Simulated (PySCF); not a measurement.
C5H13AlS (AlEt2(SMe))

Input

```
{"job": {"kind": "uv", "xc": "CAM-B3LYP", "basis": "def2-SVPD", "ip": false, "nstates": 15}, "charge": 0, "multiplicity": 1}
Al     0.398406     0.116823     0.130930
C      2.225247     0.198209    -0.581253
C      3.008185    -1.114171    -0.590273
H      2.772030     0.972299    -0.009380
H      2.155177     0.615504    -1.604348
H      4.016243    -0.998448    -1.022484
H      3.135339    -1.519546     0.426147
H      2.492968    -1.893358    -1.174015
C     -0.862774     1.625958     0.231712
C     -2.012693     1.560404    -0.779636
H     -0.289052     2.559281     0.088408
H     -1.269982     1.693272     1.257392
H     -2.690208     2.426859    -0.698360
H     -1.646450     1.540303    -1.819263
H     -2.629661     0.656871    -0.645757
S     -0.222516    -1.880588     0.777726
C     -1.916302    -1.659168     1.424117
H     -1.961198    -2.072597     2.440918
H     -2.622663    -2.210005     0.787882
H     -2.217696    -0.603763     1.458846
```

Run with:

```sh
OMP_NUM_THREADS=1 python probes_run.py task.json out
```

Geometry: PBE0-D3(BJ)/def2-SVP.

Method: CAM-B3LYP/def2-SVPD, SCF density, gas phase (PySCF 2.14.0).

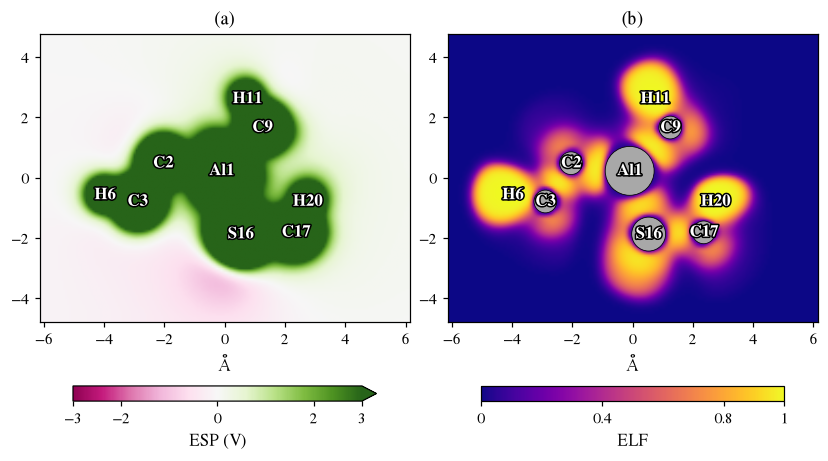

Figure 1. (a) molecular electrostatic potential; (b) ELF on the plane of atoms C2, Al1 and S16. Grey discs cover the atomic cores in the ELF map.

Interpret the plot.

The plane passes through Al, C, H and S nuclei. C–C (1.53 Å): the ELF peaks at about 0.95 between the atoms, as expected for localised, covalent bonding. C–S (1.83 Å): the ELF peaks at about 0.95 between the atoms, as expected for localised, covalent bonding. C–Al (1.96 Å): the ELF peaks at about 0.95 between the atoms; a shared but strongly polarised pair. Al–S (2.19 Å): the ELF peaks at about 0.95 in the valence shell of S, 1.0 Å from its nucleus, and is about 0.90 at the midpoint. C–H (1.10 Å): the ELF climbs to about 1 towards the hydrogen, as it does in any bond to H: a covalent bond by its length. The ELF also peaks beside S16, away from the bonds: lone-pair regions. In this plane, outside the dense part of the molecule, the potential is most negative (−1.1 V) near S16.

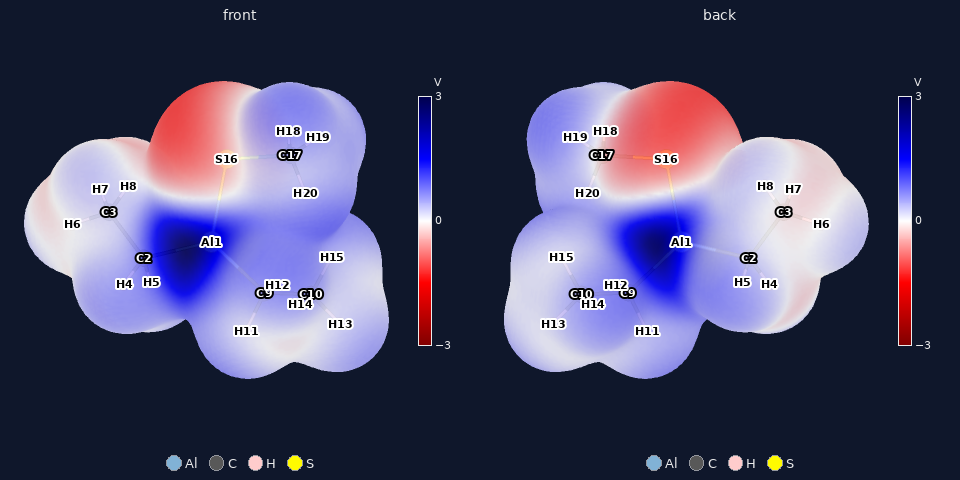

Figure 2. The electrostatic potential painted on the density surface at 0.002 e/bohr³, seen from the front and from behind; the colour scale runs from red (negative) to blue (positive).

Describe the electrostatic potential map.

The most negative region (about −1.1 V) lies over S16, the most positive (about +2.7 V) over Al1.

What dipole moment does the calculation give?

Its dipole moment is 1.87 D.

Run time: the TDDFT CAM-B3LYP/def2-SVPD run behind this (20 atoms in its input) took 3.6 min of wall time on one thread of Intel Xeon at 2.5 GHz, with a peak memory of 1.2 GiB. The host was shared, so the time is rough.
